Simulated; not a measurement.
# CdSe: the cost of one run

Program: an electronic-structure code. PAW datasets, plane waves. Computed at 0 K without zero-point motion; spin polarisation is off.

**1. The system as given**

The unstrained cell was relaxed with r2SCAN; in each strained cell the atoms were relaxed again with r2SCAN. Names of k-points are those of the unstrained zone, where strain can split equivalent points. First state: -2.0 % biaxial strain in x and y, free along z.

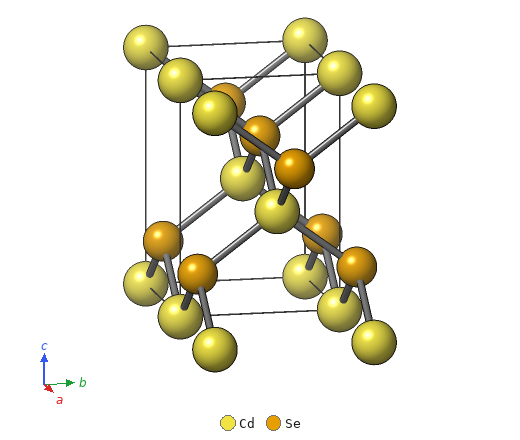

The structure, slightly off an axis: cadmium yellow, selenium amber. 2×1×1 conventional cells are drawn.

The structure in full:

```cif
data_structure
_symmetry_space_group_name_H-M 'P 1'
_symmetry_Int_Tables_number 1
_cell_length_a 4.3561
_cell_length_b 4.3561
_cell_length_c 4.2517
_cell_angle_alpha 60.790
_cell_angle_beta 60.790
_cell_angle_gamma 58.420
_cell_volume 56.99
loop_
_atom_site_label
_atom_site_type_symbol
_atom_site_fract_x
_atom_site_fract_y
_atom_site_fract_z
_atom_site_occupancy
Cd1 Cd 0.00000 0.00000 0.00000 1
Se1 Se 0.25000 0.25000 0.25000 1
```

From earlier runs on the unstrained cell: PBE 0.56 eV, r2SCAN 1.04 eV, HSE06 1.48 eV, r2SCAN+SOC 0.92 eV, G0W0 1.10 eV (on its mesh); a = 6.136 Å.

**2. -2.0 % biaxial strain in x and y, free along z: PBE**

input.yaml

```yaml
crystal:
  lattice:
    - [0.0, 3.0064253461, 3.152360872]
    - [3.0064253461, 0.0, 3.152360872]
    - [3.0064253461, 3.0064253461, 0.0]
  atoms:
    - { symbol: Cd, position: [0.0, 0.0, 0.0] }
    - { symbol: Se, position: [0.25, 0.25, 0.25] }
kpoints:
  mp_grid: { grid: [8, 8, 8] }
  band_path:
    path:
      - [0.0, 0.0, 0.0]
      - [-0.5, -0.5, 0.0]
      - [-0.375, -0.375, 0.25]
      - [-0.375, 0.0, 0.375]
      - [0.0, 0.0, 0.5]
      - [-0.5, -0.25, 0.25]
    npoints: 1
hamiltonian:
  xc: pbe
scf:
  occupations: { method: fermi_dirac, width: 0.02 }
  n_extra_bands: 4
output:
  forces: true
  stress: true
  eigenvalues: true
```

Started as:

```
$ dft run input.yaml --threads 2 --pin off --max-ram 29491MiB --backend cpu --events-out ev --progress --plain --runs-dir out
```

**Question.** How long does this run take on 2 threads of AMD EPYC 7R13 (Zen 3), shared host, and how much memory does it need?

About 2.5 s, with a peak of 0.53 GiB.
